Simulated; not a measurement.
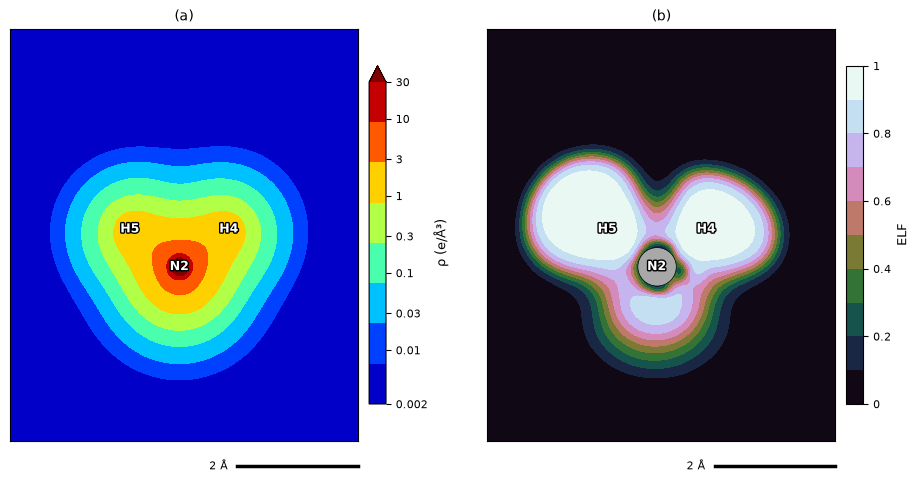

The picture shows: NH$_{3}$···NH$_{2}$ (doublet). (a) total electron density; (b) ELF on the plane of atoms H4, N2 and H5. Grey discs cover the atomic cores in the ELF map.

All numbers below come from UKS BLYP-D4/def2-SVP.

```yaml
atoms:
  - { symbol: H, position_ang: [0.0310, 1.0023, -0.5793] }
  - { symbol: N, position_ang: [0.1142, 0.3096, -1.3318] }
  - { symbol: N, position_ang: [-0.5160, -0.4263, 1.1722] }
  - { symbol: H, position_ang: [-0.6351, -0.3660, -1.1181] }
  - { symbol: H, position_ang: [0.9967, -0.1921, -1.1529] }
  - { symbol: H, position_ang: [-0.4229, 0.5013, 1.6504] }
  - { symbol: H, position_ang: [0.4321, -0.8288, 1.3597] }
```

Q: What do the fields say about this system?

A:
- The section cuts through N and H sites.
- N–H (1.03 Å): ρ is about 2.8 e/Å³ halfway; the ELF climbs to about 1 towards the hydrogen, as it does in any bond to H: a covalent bond by its length.

The BLYP-D4/def2-SVP relaxation behind this (7 atoms in its input) took 28 s of wall time on one thread (processor not recorded). Command: `dft run input.yaml --threads 1 --pin off --max-ram 2048MiB --backend cpu --events-out ev --progress --plain --runs-dir out`. The program was a development build.
